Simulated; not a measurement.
## Run report: Si2H8O, molecular dynamics (part 1 of 4)

System: Si2H8O.
Method: RKS PBE/6-31G*.

It belongs to a series of runs on one base structure; here: dynamics from the highest image of the converged band.

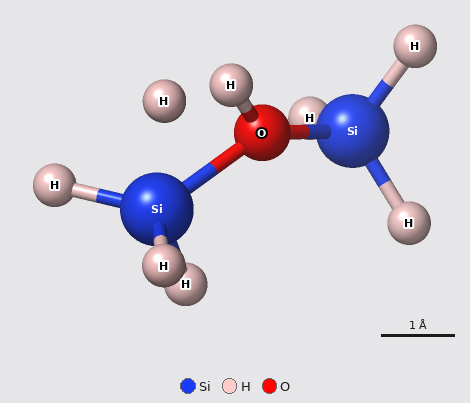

**Figure 1.** The structure as given in the input (ball-and-stick view, seen at a tilt). Bond lengths as drawn: H–O 1.13 Å, H–Si 1.49 to 1.52 Å and O–Si 1.72 to 1.90 Å.

## The input
```yaml
crystal:
  periodic: [false, false, false]
  atoms:
    - { symbol: Si, position_ang: [-0.052836, 0.147742, -0.111073] }
    - { symbol: H, position_ang: [-0.188829, 0.539856, 1.582991] }
    - { symbol: H, position_ang: [1.175146, -0.668243, 0.173059] }
    - { symbol: H, position_ang: [0.242383, 1.587509, -0.420106] }
    - { symbol: H, position_ang: [-0.502693, -0.393904, -1.460075] }
    - { symbol: O, position_ang: [-1.747988, -0.383508, 0.569551] }
    - { symbol: Si, position_ang: [-3.205735, -1.172758, 0.104788] }
    - { symbol: H, position_ang: [-2.953555, -2.62626, -0.140434] }
    - { symbol: H, position_ang: [-4.144572, -0.997067, 1.254574] }
    - { symbol: H, position_ang: [-3.752929, -0.523582, -1.124642] }
    - { symbol: H, position_ang: [-1.261292, 0.057415, 1.488566] }
basis:
  gaussian: { orbitals: "6-31G*" }
hamiltonian:
  xc: pbe
md:
  timestep: 0.5
  n_steps: 200
  ensemble: nve
  temperature: 300.0
  initial_velocities: maxwell_boltzmann
  seed: 2424
```

Run on 1 thread of Arm Neoverse V1, 24 GiB of memory available, shared host.

Command:
```bash
dft run input.yaml --threads 1 --pin off --max-ram 2048MiB --backend cpu --events-out ev --progress --plain --runs-dir out
```

## What the program printed
```
Engine: dft, aarch64-unknown-linux-gnu
Functional definition: PBE
  parameter kappa = 0.804
  parameter beta = 0.06672455060314922
  exchange = pbe_x(kappa = kappa, mu = beta*pi^2/3)
  correlation = pbe_c(beta = beta)
915 factors; their error is unknown
mean field evaluation 1: about -17915.0846 eV, gradient 4.7e1 eV
mean field evaluation 2: about -17896.8594 eV, gradient 1.1e2 eV
mean field evaluation 4: about -17919.1331 eV, gradient 3.1e0 eV
mean field evaluation 8: about -17919.1723 eV, gradient 3.0e-2 eV
mean field evaluation 16: about -17919.0966 eV, gradient 2.7e-5 eV
mean field -17919.09658028 eV, -658.5146533254 hartree, gradient 2.7e-5 eV, S^2 0.000000; 0 other end points of the search recorded, 0 dependent functions left out
the calculation of the forces begins
reference -17919.09662068 eV, -658.5146548100 hartree; 22, 22 occupied and 47, 47 virtual orbitals, 915 factors
md step     0: t =     0.00 fs  T =   300.0 K  F+E_penalty+E_count = -17919.09658028 eV  E_kin = 0.349002 eV  conserved = -17918.74757828 eV  (24 SCF iters)
these checks for a lower state are left out or cut short: starts, cluster_reference, orbital_swaps, neighbouring_geometries, increment
915 factors; their error is unknown
mean field -17919.09011425 eV, -658.5144157033 hartree, gradient 6.8e-5 eV, S^2 0.000000; 0 other end points of the search recorded, 0 dependent functions left out
the calculation of the forces begins
reference -17919.09015470 eV, -658.5144171897 hartree; 22, 22 occupied and 47, 47 virtual orbitals, 915 factors
md step     1: t =     0.50 fs  T =   294.5 K  F+E_penalty+E_count = -17919.09011425 eV  E_kin = 0.342618 eV  conserved = -17918.74749639 eV  (23 SCF iters)
[... from here on the SCF iterations and repeated set-up lines of each step are left out, up to the last step ...]
md step     2: t =     1.00 fs  T =   278.7 K  F+E_penalty+E_count = -17919.07156164 eV  E_kin = 0.324240 eV  conserved = -17918.74732155 eV  (24 SCF iters)
md step     3: t =     1.50 fs  T =   254.9 K  F+E_penalty+E_count = -17919.04357993 eV  E_kin = 0.296499 eV  conserved = -17918.74708137 eV  (24 SCF iters)
md step     4: t =     2.00 fs  T =   226.1 K  F+E_penalty+E_count = -17919.00987673 eV  E_kin = 0.263065 eV  conserved = -17918.74681141 eV  (24 SCF iters)
md step     5: t =     2.50 fs  T =   196.1 K  F+E_penalty+E_count = -17918.97464925 eV  E_kin = 0.228098 eV  conserved = -17918.74655129 eV  (24 SCF iters)
md step     6: t =     3.00 fs  T =   168.2 K  F+E_penalty+E_count = -17918.94196555 eV  E_kin = 0.195629 eV  conserved = -17918.74633668 eV  (24 SCF iters)
md step     7: t =     3.50 fs  T =   145.3 K  F+E_penalty+E_count = -17918.91519474 eV  E_kin = 0.169001 eV  conserved = -17918.74619419 eV  (23 SCF iters)
md step     8: t =     4.00 fs  T =   129.3 K  F+E_penalty+E_count = -17918.89659154 eV  E_kin = 0.150457 eV  conserved = -17918.74613424 eV  (21 SCF iters)
md step     9: t =     4.50 fs  T =   121.2 K  F+E_penalty+E_count = -17918.88712557 eV  E_kin = 0.140975 eV  conserved = -17918.74615043 eV  (21 SCF iters)
md step    10: t =     5.00 fs  T =   120.6 K  F+E_penalty+E_count = -17918.88656955 eV  E_kin = 0.140346 eV  conserved = -17918.74622331 eV  (24 SCF iters)
md step    11: t =     5.50 fs  T =   126.8 K  F+E_penalty+E_count = -17918.89378752 eV  E_kin = 0.147458 eV  conserved = -17918.74632955 eV  (24 SCF iters)
md step    12: t =     6.00 fs  T =   138.1 K  F+E_penalty+E_count = -17918.90710249 eV  E_kin = 0.160654 eV  conserved = -17918.74644803 eV  (24 SCF iters)
md step    13: t =     6.50 fs  T =   153.1 K  F+E_penalty+E_count = -17918.92462777 eV  E_kin = 0.178058 eV  conserved = -17918.74656939 eV  (24 SCF iters)
md step    14: t =     7.00 fs  T =   170.0 K  F+E_penalty+E_count = -17918.94445395 eV  E_kin = 0.197758 eV  conserved = -17918.74669582 eV  (24 SCF iters)
md step    15: t =     7.50 fs  T =   187.2 K  F+E_penalty+E_count = -17918.96465269 eV  E_kin = 0.217809 eV  conserved = -17918.74684398 eV  (24 SCF iters)
md step    16: t =     8.00 fs  T =   202.9 K  F+E_penalty+E_count = -17918.98308690 eV  E_kin = 0.236047 eV  conserved = -17918.74704037 eV  (24 SCF iters)
md step    17: t =     8.50 fs  T =   214.7 K  F+E_penalty+E_count = -17918.99710210 eV  E_kin = 0.249794 eV  conserved = -17918.74730841 eV  (24 SCF iters)
md step    18: t =     9.00 fs  T =   219.8 K  F+E_penalty+E_count = -17919.00330903 eV  E_kin = 0.255672 eV  conserved = -17918.74763746 eV  (23 SCF iters)
md step    19: t =     9.50 fs  T =   214.9 K  F+E_penalty+E_count = -17918.99792349 eV  E_kin = 0.249994 eV  conserved = -17918.74792970 eV  (23 SCF iters)
md step    20: t =    10.00 fs  T =   198.1 K  F+E_penalty+E_count = -17918.97839615 eV  E_kin = 0.230440 eV  conserved = -17918.74795627 eV  (25 SCF iters)
md step    21: t =    10.50 fs  T =   171.4 K  F+E_penalty+E_count = -17918.94679751 eV  E_kin = 0.199374 eV  conserved = -17918.74742354 eV  (24 SCF iters)
md step    22: t =    11.00 fs  T =   143.9 K  F+E_penalty+E_count = -17918.91368225 eV  E_kin = 0.167413 eV  conserved = -17918.74626971 eV  (24 SCF iters)
md step    23: t =    11.50 fs  T =   131.5 K  F+E_penalty+E_count = -17918.89806580 eV  E_kin = 0.153028 eV  conserved = -17918.74503749 eV  (24 SCF iters)
md step    24: t =    12.00 fs  T =   149.7 K  F+E_penalty+E_count = -17918.91880606 eV  E_kin = 0.174101 eV  conserved = -17918.74470471 eV  (23 SCF iters)
md step    25: t =    12.50 fs  T =   201.9 K  F+E_penalty+E_count = -17918.98062371 eV  E_kin = 0.234885 eV  conserved = -17918.74573918 eV  (24 SCF iters)
md step    26: t =    13.00 fs  T =   275.4 K  F+E_penalty+E_count = -17919.06783445 eV  E_kin = 0.320333 eV  conserved = -17918.74750115 eV  (23 SCF iters)
md step    27: t =    13.50 fs  T =   347.8 K  F+E_penalty+E_count = -17919.15355915 eV  E_kin = 0.404643 eV  conserved = -17918.74891573 eV  (23 SCF iters)
md step    28: t =    14.00 fs  T =   400.5 K  F+E_penalty+E_count = -17919.21535202 eV  E_kin = 0.465920 eV  conserved = -17918.74943249 eV  (23 SCF iters)
md step    29: t =    14.50 fs  T =   425.3 K  F+E_penalty+E_count = -17919.24388290 eV  E_kin = 0.494715 eV  conserved = -17918.74916808 eV  (24 SCF iters)
md step    30: t =    15.00 fs  T =   424.2 K  F+E_penalty+E_count = -17919.24195052 eV  E_kin = 0.493454 eV  conserved = -17918.74849695 eV  (24 SCF iters)
md step    31: t =    15.50 fs  T =   405.3 K  F+E_penalty+E_count = -17919.21918895 eV  E_kin = 0.471459 eV  conserved = -17918.74772964 eV  (24 SCF iters)
md step    32: t =    16.00 fs  T =   378.4 K  F+E_penalty+E_count = -17919.18728959 eV  E_kin = 0.440257 eV  conserved = -17918.74703222 eV  (23 SCF iters)
md step    33: t =    16.50 fs  T =   353.1 K  F+E_penalty+E_count = -17919.15723424 eV  E_kin = 0.410765 eV  conserved = -17918.74646878 eV  (23 SCF iters)
md step    34: t =    17.00 fs  T =   337.0 K  F+E_penalty+E_count = -17919.13807057 eV  E_kin = 0.392005 eV  conserved = -17918.74606553 eV  (23 SCF iters)
md step    35: t =    17.50 fs  T =   335.6 K  F+E_penalty+E_count = -17919.13632652 eV  E_kin = 0.390470 eV  conserved = -17918.74585628 eV  (23 SCF iters)
md step    36: t =    18.00 fs  T =   352.0 K  F+E_penalty+E_count = -17919.15539508 eV  E_kin = 0.409493 eV  conserved = -17918.74590183 eV  (24 SCF iters)
md step    37: t =    18.50 fs  T =   385.4 K  F+E_penalty+E_count = -17919.19458733 eV  E_kin = 0.448300 eV  conserved = -17918.74628718 eV  (23 SCF iters)
md step    38: t =    19.00 fs  T =   430.5 K  F+E_penalty+E_count = -17919.24792830 eV  E_kin = 0.500844 eV  conserved = -17918.74708442 eV  (24 SCF iters)
md step    39: t =    19.50 fs  T =   477.1 K  F+E_penalty+E_count = -17919.30330842 eV  E_kin = 0.555048 eV  conserved = -17918.74826066 eV  (23 SCF iters)
md step    40: t =    20.00 fs  T =   510.5 K  F+E_penalty+E_count = -17919.34341347 eV  E_kin = 0.593887 eV  conserved = -17918.74952658 eV  (23 SCF iters)
md step    41: t =    20.50 fs  T =   516.1 K  F+E_penalty+E_count = -17919.35062316 eV  E_kin = 0.600412 eV  conserved = -17918.75021068 eV  (23 SCF iters)
md step    42: t =    21.00 fs  T =   488.1 K  F+E_penalty+E_count = -17919.31725874 eV  E_kin = 0.567786 eV  conserved = -17918.74947231 eV  (24 SCF iters)
md step    43: t =    21.50 fs  T =   438.4 K  F+E_penalty+E_count = -17919.25718320 eV  E_kin = 0.509981 eV  conserved = -17918.74720199 eV  (24 SCF iters)
md step    44: t =    22.00 fs  T =   396.0 K  F+E_penalty+E_count = -17919.20560313 eV  E_kin = 0.460670 eV  conserved = -17918.74493323 eV  (23 SCF iters)
md step    45: t =    22.50 fs  T =   387.9 K  F+E_penalty+E_count = -17919.19604451 eV  E_kin = 0.451272 eV  conserved = -17918.74477209 eV  (23 SCF iters)
md step    46: t =    23.00 fs  T =   416.2 K  F+E_penalty+E_count = -17919.23094021 eV  E_kin = 0.484141 eV  conserved = -17918.74679923 eV  (23 SCF iters)
md step    47: t =    23.50 fs  T =   456.7 K  F+E_penalty+E_count = -17919.28032615 eV  E_kin = 0.531324 eV  conserved = -17918.74900197 eV  (23 SCF iters)
md step    48: t =    24.00 fs  T =   481.3 K  F+E_penalty+E_count = -17919.30977121 eV  E_kin = 0.559954 eV  conserved = -17918.74981736 eV  (23 SCF iters)
md step    49: t =    24.50 fs  T =   476.8 K  F+E_penalty+E_count = -17919.30395842 eV  E_kin = 0.554700 eV  conserved = -17918.74925805 eV  (24 SCF iters)
md step    50: t =    25.00 fs  T =   447.4 K  F+E_penalty+E_count = -17919.26851265 eV  E_kin = 0.520439 eV  conserved = -17918.74807354 eV  (23 SCF iters)
md step    51: t =    25.50 fs  T =   406.6 K  F+E_penalty+E_count = -17919.21986029 eV  E_kin = 0.472975 eV  conserved = -17918.74688566 eV  (24 SCF iters)
md step    52: t =    26.00 fs  T =   369.4 K  F+E_penalty+E_count = -17919.17569720 eV  E_kin = 0.429715 eV  conserved = -17918.74598239 eV  (23 SCF iters)
md step    53: t =    26.50 fs  T =   347.8 K  F+E_penalty+E_count = -17919.15001695 eV  E_kin = 0.404582 eV  conserved = -17918.74543526 eV  (24 SCF iters)
md step    54: t =    27.00 fs  T =   349.2 K  F+E_penalty+E_count = -17919.15150399 eV  E_kin = 0.406267 eV  conserved = -17918.74523684 eV  (23 SCF iters)
md step    55: t =    27.50 fs  T =   376.5 K  F+E_penalty+E_count = -17919.18334424 eV  E_kin = 0.437966 eV  conserved = -17918.74537826 eV  (23 SCF iters)
md step    56: t =    28.00 fs  T =   427.5 K  F+E_penalty+E_count = -17919.24325065 eV  E_kin = 0.497375 eV  conserved = -17918.74587520 eV  (23 SCF iters)
md step    57: t =    28.50 fs  T =   495.6 K  F+E_penalty+E_count = -17919.32329120 eV  E_kin = 0.576540 eV  conserved = -17918.74675131 eV  (23 SCF iters)
md step    58: t =    29.00 fs  T =   568.9 K  F+E_penalty+E_count = -17919.40978135 eV  E_kin = 0.661808 eV  conserved = -17918.74797323 eV  (24 SCF iters)
md step    59: t =    29.50 fs  T =   631.8 K  F+E_penalty+E_count = -17919.48428494 eV  E_kin = 0.734971 eV  conserved = -17918.74931363 eV  (23 SCF iters)
md step    60: t =    30.00 fs  T =   668.3 K  F+E_penalty+E_count = -17919.52769952 eV  E_kin = 0.777501 eV  conserved = -17918.75019852 eV  (23 SCF iters)
md step    61: t =    30.50 fs  T =   670.1 K  F+E_penalty+E_count = -17919.52929999 eV  E_kin = 0.779511 eV  conserved = -17918.74978923 eV  (23 SCF iters)
md step    62: t =    31.00 fs  T =   645.4 K  F+E_penalty+E_count = -17919.49856835 eV  E_kin = 0.750832 eV  conserved = -17918.74773680 eV  (23 SCF iters)
md step    63: t =    31.50 fs  T =   621.5 K  F+E_penalty+E_count = -17919.46831499 eV  E_kin = 0.723028 eV  conserved = -17918.74528745 eV  (23 SCF iters)
md step    64: t =    32.00 fs  T =   627.8 K  F+E_penalty+E_count = -17919.47508538 eV  E_kin = 0.730354 eV  conserved = -17918.74473150 eV  (24 SCF iters)
md step    65: t =    32.50 fs  T =   670.7 K  F+E_penalty+E_count = -17919.52695917 eV  E_kin = 0.780295 eV  conserved = -17918.74666406 eV  (23 SCF iters)
md step    66: t =    33.00 fs  T =   727.6 K  F+E_penalty+E_count = -17919.59556155 eV  E_kin = 0.846431 eV  conserved = -17918.74913072 eV  (24 SCF iters)
md step    67: t =    33.50 fs  T =   767.6 K  F+E_penalty+E_count = -17919.64314649 eV  E_kin = 0.892951 eV  conserved = -17918.75019566 eV  (24 SCF iters)
md step    68: t =    34.00 fs  T =   774.9 K  F+E_penalty+E_count = -17919.65108298 eV  E_kin = 0.901421 eV  conserved = -17918.74966188 eV  (23 SCF iters)
md step    69: t =    34.50 fs  T =   753.3 K  F+E_penalty+E_count = -17919.62474680 eV  E_kin = 0.876394 eV  conserved = -17918.74835295 eV  (23 SCF iters)
md step    70: t =    35.00 fs  T =   718.2 K  F+E_penalty+E_count = -17919.58251799 eV  E_kin = 0.835484 eV  conserved = -17918.74703420 eV  (24 SCF iters)
md step    71: t =    35.50 fs  T =   686.0 K  F+E_penalty+E_count = -17919.54417904 eV  E_kin = 0.798102 eV  conserved = -17918.74607698 eV  (23 SCF iters)
md step    72: t =    36.00 fs  T =   669.7 K  F+E_penalty+E_count = -17919.52465161 eV  E_kin = 0.779086 eV  conserved = -17918.74556598 eV  (24 SCF iters)
md step    73: t =    36.50 fs  T =   676.2 K  F+E_penalty+E_count = -17919.53211593 eV  E_kin = 0.786641 eV  conserved = -17918.74547466 eV  (24 SCF iters)
md step    74: t =    37.00 fs  T =   706.8 K  F+E_penalty+E_count = -17919.56807265 eV  E_kin = 0.822298 eV  conserved = -17918.74577458 eV  (23 SCF iters)
md step    75: t =    37.50 fs  T =   757.5 K  F+E_penalty+E_count = -17919.62766612 eV  E_kin = 0.881187 eV  conserved = -17918.74647863 eV  (23 SCF iters)
md step    76: t =    38.00 fs  T =   818.3 K  F+E_penalty+E_count = -17919.69962729 eV  E_kin = 0.952012 eV  conserved = -17918.74761496 eV  (23 SCF iters)
md step    77: t =    38.50 fs  T =   874.4 K  F+E_penalty+E_count = -17919.76628921 eV  E_kin = 1.017182 eV  conserved = -17918.74910764 eV  (22 SCF iters)
md step    78: t =    39.00 fs  T =   906.9 K  F+E_penalty+E_count = -17919.80554335 eV  E_kin = 1.054998 eV  conserved = -17918.75054584 eV  (23 SCF iters)
md step    79: t =    39.50 fs  T =   900.0 K  F+E_penalty+E_count = -17919.79803247 eV  E_kin = 1.047049 eV  conserved = -17918.75098333 eV  (23 SCF iters)
md step    80: t =    40.00 fs  T =   853.0 K  F+E_penalty+E_count = -17919.74162492 eV  E_kin = 0.992295 eV  conserved = -17918.74933032 eV  (23 SCF iters)
md step    81: t =    40.50 fs  T =   790.7 K  F+E_penalty+E_count = -17919.66577859 eV  E_kin = 0.919887 eV  conserved = -17918.74589141 eV  (23 SCF iters)
md step    82: t =    41.00 fs  T =   756.8 K  F+E_penalty+E_count = -17919.62383773 eV  E_kin = 0.880397 eV  conserved = -17918.74344098 eV  (23 SCF iters)
md step    83: t =    41.50 fs  T =   780.1 K  F+E_penalty+E_count = -17919.65209730 eV  E_kin = 0.907564 eV  conserved = -17918.74453372 eV  (23 SCF iters)
md step    84: t =    42.00 fs  T =   848.2 K  F+E_penalty+E_count = -17919.73459418 eV  E_kin = 0.986716 eV  conserved = -17918.74787787 eV  (23 SCF iters)
md step    85: t =    42.50 fs  T =   920.2 K  F+E_penalty+E_count = -17919.82071190 eV  E_kin = 1.070449 eV  conserved = -17918.75026287 eV  (23 SCF iters)
md step    86: t =    43.00 fs  T =   963.1 K  F+E_penalty+E_count = -17919.87090852 eV  E_kin = 1.120465 eV  conserved = -17918.75044363 eV  (23 SCF iters)
md step    87: t =    43.50 fs  T =   970.0 K  F+E_penalty+E_count = -17919.87765269 eV  E_kin = 1.128426 eV  conserved = -17918.74922626 eV  (23 SCF iters)
md step    88: t =    44.00 fs  T =   952.8 K  F+E_penalty+E_count = -17919.85615371 eV  E_kin = 1.108429 eV  conserved = -17918.74772509 eV  (23 SCF iters)
md step    89: t =    44.50 fs  T =   929.7 K  F+E_penalty+E_count = -17919.82805207 eV  E_kin = 1.081507 eV  conserved = -17918.74654525 eV  (23 SCF iters)
md step    90: t =    45.00 fs  T =   915.9 K  F+E_penalty+E_count = -17919.81139589 eV  E_kin = 1.065543 eV  conserved = -17918.74585254 eV  (23 SCF iters)
md step    91: t =    45.50 fs  T =   921.1 K  F+E_penalty+E_count = -17919.81720020 eV  E_kin = 1.071571 eV  conserved = -17918.74562887 eV  (23 SCF iters)
md step    92: t =    46.00 fs  T =   948.4 K  F+E_penalty+E_count = -17919.84916040 eV  E_kin = 1.103324 eV  conserved = -17918.74583647 eV  (23 SCF iters)
md step    93: t =    46.50 fs  T =   995.0 K  F+E_penalty+E_count = -17919.90401394 eV  E_kin = 1.157538 eV  conserved = -17918.74647642 eV  (23 SCF iters)
md step    94: t =    47.00 fs  T =  1052.2 K  F+E_penalty+E_count = -17919.97162476 eV  E_kin = 1.224067 eV  conserved = -17918.74755802 eV  (22 SCF iters)
md step    95: t =    47.50 fs  T =  1105.7 K  F+E_penalty+E_count = -17920.03524921 eV  E_kin = 1.286272 eV  conserved = -17918.74897719 eV  (22 SCF iters)
md step    96: t =    48.00 fs  T =  1137.7 K  F+E_penalty+E_count = -17920.07384952 eV  E_kin = 1.323550 eV  conserved = -17918.75029962 eV  (23 SCF iters)
md step    97: t =    48.50 fs  T =  1133.7 K  F+E_penalty+E_count = -17920.06949032 eV  E_kin = 1.318882 eV  conserved = -17918.75060816 eV  (23 SCF iters)
md step    98: t =    49.00 fs  T =  1093.6 K  F+E_penalty+E_count = -17920.02119402 eV  E_kin = 1.272254 eV  conserved = -17918.74894044 eV  (23 SCF iters)
md step    99: t =    49.50 fs  T =  1041.6 K  F+E_penalty+E_count = -17919.95746214 eV  E_kin = 1.211739 eV  conserved = -17918.74572306 eV  (22 SCF iters)
md step   100: t =    50.00 fs  T =  1017.5 K  F+E_penalty+E_count = -17919.92732928 eV  E_kin = 1.183748 eV  conserved = -17918.74358097 eV  (23 SCF iters)
md step   101: t =    50.50 fs  T =  1046.5 K  F+E_penalty+E_count = -17919.96213820 eV  E_kin = 1.217393 eV  conserved = -17918.74474519 eV  (23 SCF iters)
md step   102: t =    51.00 fs  T =  1114.9 K  F+E_penalty+E_count = -17920.04498964 eV  E_kin = 1.297052 eV  conserved = -17918.74793794 eV  (23 SCF iters)
md step   103: t =    51.50 fs  T =  1184.4 K  F+E_penalty+E_count = -17920.12809743 eV  E_kin = 1.377852 eV  conserved = -17918.75024575 eV  (23 SCF iters)
md step   104: t =    52.00 fs  T =  1223.7 K  F+E_penalty+E_count = -17920.17407628 eV  E_kin = 1.423541 eV  conserved = -17918.75053568 eV  (24 SCF iters)
md step   105: t =    52.50 fs  T =  1225.1 K  F+E_penalty+E_count = -17920.17472425 eV  E_kin = 1.425220 eV  conserved = -17918.74950463 eV  (22 SCF iters)
md step   106: t =    53.00 fs  T =  1199.0 K  F+E_penalty+E_count = -17920.14302024 eV  E_kin = 1.394879 eV  conserved = -17918.74814139 eV  (23 SCF iters)
md step   107: t =    53.50 fs  T =  1161.9 K  F+E_penalty+E_count = -17920.09872796 eV  E_kin = 1.351732 eV  conserved = -17918.74699607 eV  (23 SCF iters)
```

The PBE/6-31G* dynamics run behind this (11 atoms in its input) needed 7.2 min on one thread of Arm Neoverse V1. The machine was shared, and the program was a development build.
